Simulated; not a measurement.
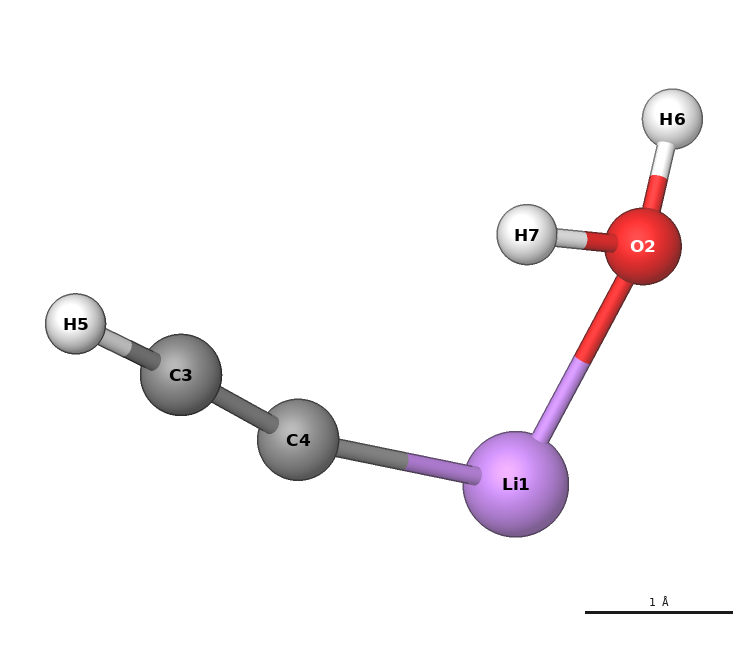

The view is orthographic, and the bar gives the scale. The computed structure is the end point of a PBE0-D4/def2-TZVP optimisation. No frequency run is at hand to confirm it as a minimum.

Give an XYZ file in the frame of the picture: x to the right, y up, z towards the viewer, origin at the mean of the atomic positions.

```xyz
7
C2H3LiO
Li   0.68  -1.14  -1.08
O    1.55   0.49  -0.63
C   -1.61  -0.39   0.95
C   -0.81  -0.83   0.14
H   -2.33  -0.04   1.66
H    1.75   1.36  -0.98
H    0.76   0.57  -0.06
```

The PBE0-D4/def2-TZVP run behind this (7 atoms in its input) took 22 s on 2 threads of Arm Neoverse V2. The host was shared, so the time is rough. The program was a development build.
